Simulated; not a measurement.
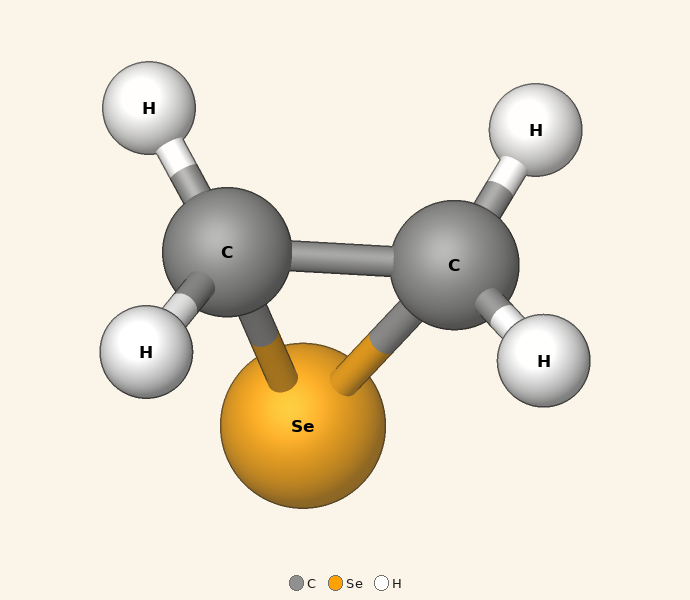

Simulated data, not a measurement (program: the program).

Rendered structure (ball-and-stick style). Every bond is drawn as one stick, whatever its order.

Geometry: moved along internal coordinates away from the minimum.

**Which formula does it have?**

C2H4Se, 7 atoms: 2 carbon, 4 hydrogen and 1 selenium.

**Write the SMILES.**

C1C[Se]1

**Does it have rings?**

Independent rings (smallest set): 1 of 3 members.

**Count the bonded pairs by element.**

4 C–H, 2 C–Se, 1 C–C.

Timing: the run behind this (7 atoms in its input) took 1.7 s on 2 threads (processor not recorded). The program was a development build.
